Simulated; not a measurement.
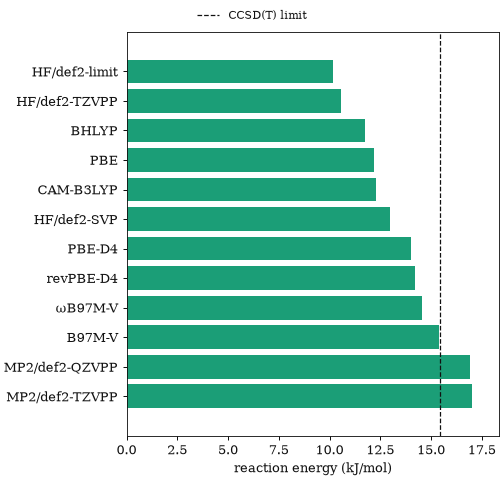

Electronic reaction energy of C₂H₆AlClO ([AlH2][O]CCCl) + CH₄ (C) → C₂H₇AlO (CC[O][AlH2]) + CH₃Cl (CCl) (SMILES in brackets) at several levels (functionals in def2-TZVPP unless a basis is named), isolated molecules at PBE0-D4 triple-zeta geometries, minima by their frequencies, no zero-point or thermal terms. The line is frozen-core CCSD(T) at the basis limit (MP2 extrapolated from triple and quadruple zeta, plus CCSD(T) less MP2 in a smaller set). No dispersion term is added to BHLYP, PBE and CAM-B3LYP. The distance of HF/def2-SVP, MP2/def2-QZVPP and MP2/def2-TZVPP to the limit includes basis error.

What do zero-point energy and temperature add?

Zero-point change 3.7 kJ/mol; at 298.15 K and 1 bar the CCSD(T) limit plus thermal terms gives an enthalpy of reaction of 17.2 and a free energy of 12.6 kJ/mol (harmonic PBE0-D4 modes, ideal gas).

What range do the values span, the line included?

From 10.2 kJ/mol (HF/def2-limit) to 17.0 kJ/mol (MP2/def2-TZVPP).

Caveats: one conformer of each flexible molecule.
